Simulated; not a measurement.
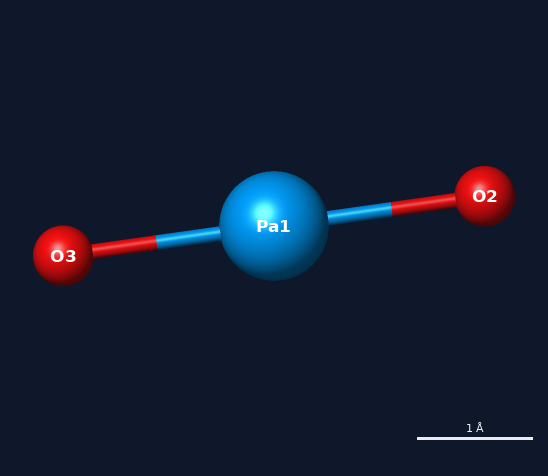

(Drawn from a calculation with the program.)

The atoms are numbered. State: neutral, doublet. Geometry: a fixed input geometry, not necessarily a minimum. Other spin states may lie lower.

Which atoms are bonded, and how long are the bonds?

```json
{"bond": "Pa1–O2", "length (Å)": "1.864"}
{"bond": "Pa1–O3", "length (Å)": "1.864"}
```
